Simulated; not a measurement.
# The potential across three layers of 1T-VS₂

Three layers of 1T-VS₂ between vacuum on both sides (PBE-D4, 24 × 24 k-points in the plane). The curve is the electrostatic potential energy of an electron, averaged over planes parallel to the surface; zero is the Fermi level.

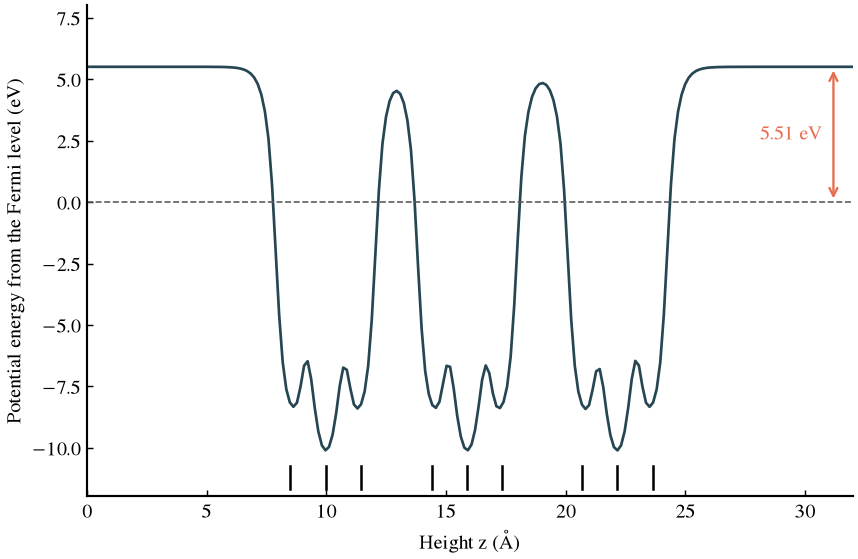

Away from the layers the potential is flat, and its height above the Fermi level is the work function: 5.51 eV on both faces. The ticks at the foot mark the nine atomic layers, 15.1 Å from the first to the last. Near the atoms the curve depends on how their cores are smoothed; only its flat parts count here. Whether such a sheet can be made isn't tested here.

Values given without a source come from calculations.

Measured cost: 2.3 min on 4 threads of Arm Neoverse V1, shared host (SCF and DOS, PBE-D4, spin-polarised, VS2, 9 atoms, k-mesh 24×24×1, cutoff 420 eV).
